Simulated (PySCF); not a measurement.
# NMR shielding calculation, with input and output: C2H7FOSi2

System: C2H7FOSi2.
Method: GIAO WP04/pcSseg-1 NMR shielding, non-relativistic, gas phase (PySCF 2.14.0).

The geometry comes from this level: PBE0-D3(BJ)/def2-SVP. Figures and captions count atoms from 1; the log counts them from 0 in places.

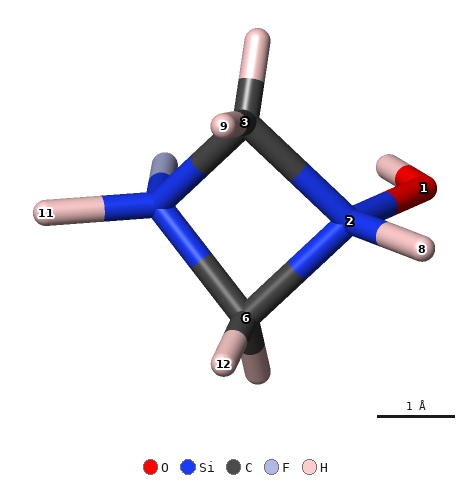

Fig. 1: The input geometry (stick view, seen at a tilt; atoms are numbered from 1 in the order of the input).

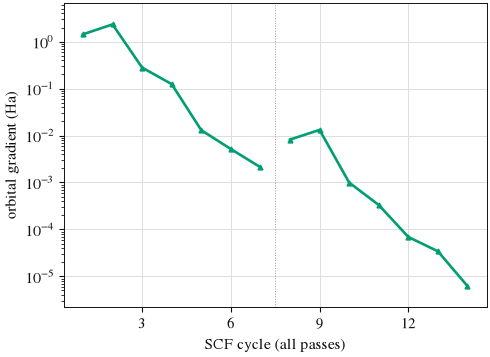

Fig. 2: Convergence of the self-consistent field: orbital gradient against the SCF cycle. The dotted line marks the change from a coarse to the final integration grid. The first 7 cycles use a coarse grid, the final grid takes over at cycle 8, and the field converges after 14 cycles in all.

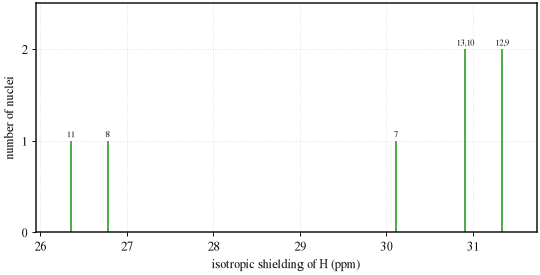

Fig. 3: Isotropic shieldings of the hydrogen nuclei in this fixed geometry, labelled by atom number; shielding grows to the right, so chemical shift grows to the left. The least shielded is H11 (26.4 ppm), the most shielded H9 (31.3 ppm).

The input that produced these results follows, with the program's output.

**Input file**
```
{"job": {"kind": "nmr", "xc": "WP04", "basis": "pcSseg-1", "pop": false}, "charge": 0, "multiplicity": 1}
O     -1.180628    -1.486737    -1.326190
Si    -0.023716    -0.302603    -1.167171
C     -0.635080     1.229659    -0.213661
Si     0.140610     0.446425     1.308504
F     -0.983872    -0.500471     2.030103
C      1.226269    -0.644078     0.230014
H     -1.644093    -1.743806    -0.522520
H      0.518004    -0.090005    -2.536481
H     -0.067396     2.125855    -0.523116
H     -1.706003     1.478686    -0.213395
H      0.740241     1.296548     2.375558
H      2.188608    -0.145580     0.013558
H      1.432589    -1.680245     0.534618
```

The first line tells a small driver script what to run in PySCF; the rest is the geometry in Å.

Launched with:
```bash
OMP_NUM_THREADS=1 python <driver script> task.json out
```

**What the program printed**
```
coarse grid: 11936 points
cycle   1  E = -845.8038943763  dE =  6.382e-01  |g| = 1.437e+00  |ddm| = 3.379e+00
cycle   2  E = -845.1464620108  dE =  6.574e-01  |g| = 2.337e+00  |ddm| = 3.003e+00
cycle   3  E = -846.1509494568  dE = -1.004e+00  |g| = 2.807e-01  |ddm| = 2.311e+00
cycle   4  E = -846.1650853425  dE = -1.414e-02  |g| = 1.247e-01  |ddm| = 3.318e-01
cycle   5  E = -846.1689066142  dE = -3.821e-03  |g| = 1.301e-02  |ddm| = 1.096e-01
cycle   6  E = -846.1689392019  dE = -3.259e-05  |g| = 5.161e-03  |ddm| = 1.673e-02
cycle   7  E = -846.1689434969  dE = -4.295e-06  |g| = 2.114e-03  |ddm| = 5.072e-03
final grid: 106688 points
cycle   8  E = -846.2333072826  dE = -3.139e-05  |g| = 8.212e-03  |ddm| = 2.468e-02
cycle   9  E = -846.2332851635  dE =  2.212e-05  |g| = 1.321e-02  |ddm| = 1.692e-02
cycle  10  E = -846.2333219709  dE = -3.681e-05  |g| = 9.952e-04  |ddm| = 1.055e-02
cycle  11  E = -846.2333221153  dE = -1.444e-07  |g| = 3.317e-04  |ddm| = 9.420e-04
cycle  12  E = -846.2333221348  dE = -1.944e-08  |g| = 6.906e-05  |ddm| = 2.593e-04
cycle  13  E = -846.2333221354  dE = -5.984e-10  |g| = 3.417e-05  |ddm| = 7.506e-05
cycle  14  E = -846.2333221356  dE = -2.169e-10  |g| = 6.210e-06  |ddm| = 2.843e-05
converged SCF energy = -846.2333221356

GIAO shielding tensors (ppm)
atom      isotropic    diamagn.    paramagn.     s11        s22        s33       span
  0 O      285.828     390.953    -105.125    277.681    278.396    301.407     23.727
  1 Si     340.274     882.546    -542.272    312.884    333.665    374.274     61.390
  2 C      159.975     264.628    -104.653    144.843    162.652    172.431     27.587
  3 Si     318.912     882.262    -563.350    283.975    318.538    354.223     70.248
  4 F      375.173     474.453     -99.280    365.134    371.177    389.208     24.074
  5 C      159.946     264.640    -104.694    144.823    162.682    172.333     27.510
  6 H       30.108      32.903      -2.794     21.944     27.440     40.941     18.996
  7 H       26.780      29.339      -2.559     23.416     24.591     32.335      8.918
  8 H       31.336      32.412      -1.075     28.289     28.881     36.839      8.550
  9 H       30.914      32.013      -1.099     27.182     27.710     37.851     10.668
 10 H       26.352      29.134      -2.782     23.009     24.105     31.942      8.932
 11 H       31.335      32.402      -1.067     28.287     28.880     36.838      8.551
 12 H       30.906      31.990      -1.084     27.176     27.701     37.842     10.666
```

**Key numbers**

| quantity | value |
| --- | --- |
| outcome | converged |
| total energy | −846.233322 hartree |
| HOMO | −9.20 eV |
| LUMO | −1.47 eV |
| dipole moment | 1.95 D |
| isotropic shielding, O | 285.8 ppm |
| isotropic shielding, Si | 318.9 to 340.3 ppm |
| isotropic shielding, C | 159.9 ppm |
| isotropic shielding, F | 375.2 ppm |
| isotropic shielding, H | 26.4 to 31.3 ppm |
| hardware | 1 CPU thread, shared host |
| wall time | 12 s |
| peak memory | 0.86 GiB |

Hardware: one thread of Arm Neoverse V2. The machine was shared with other jobs.
